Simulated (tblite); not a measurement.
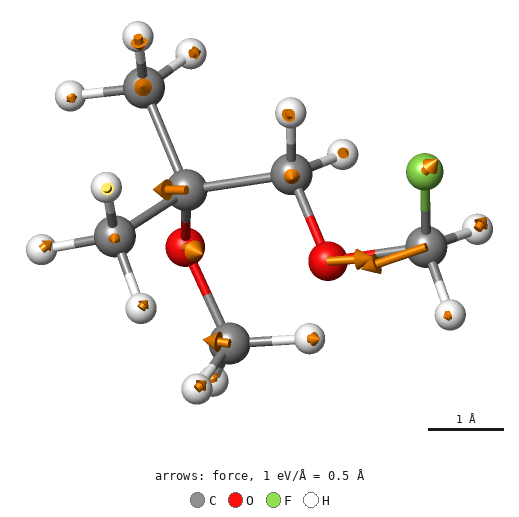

Starting geometry of C6H13FO2 with the computed forces as orange arrows. Style: ball-and-stick. Shown at a tilt.

These are results of GFN2-xTB geometry optimisation, gas phase in tblite, not measurements. 

Is this structure relaxed? If not, where do the atoms go?

It isn't relaxed: the largest force vector, on a C atom, is 1.97 eV/Å. The final displacements have little in common with the starting forces (cosine between the two patterns 0.10). The largest move after the best rigid fit is that of an H atom, 0.66 Å. Largest moves by element: H 0.66 Å, F 0.22 Å, C 0.18 Å, O 0.11 Å. Near-neighbour distances that change, for instance: C–O 1.425 → 1.360 Å, C–O 1.454 → 1.421 Å, C–F 1.348 → 1.380 Å, C–C 1.552 → 1.533 Å. Bond angles that change, for instance: F–C–H 109.8° → 105.4°, H–C–H 106.3° → 109.6°, O–C–F 108.5° → 111.5°. The energy falls by 0.196 eV in 109 geometry steps.
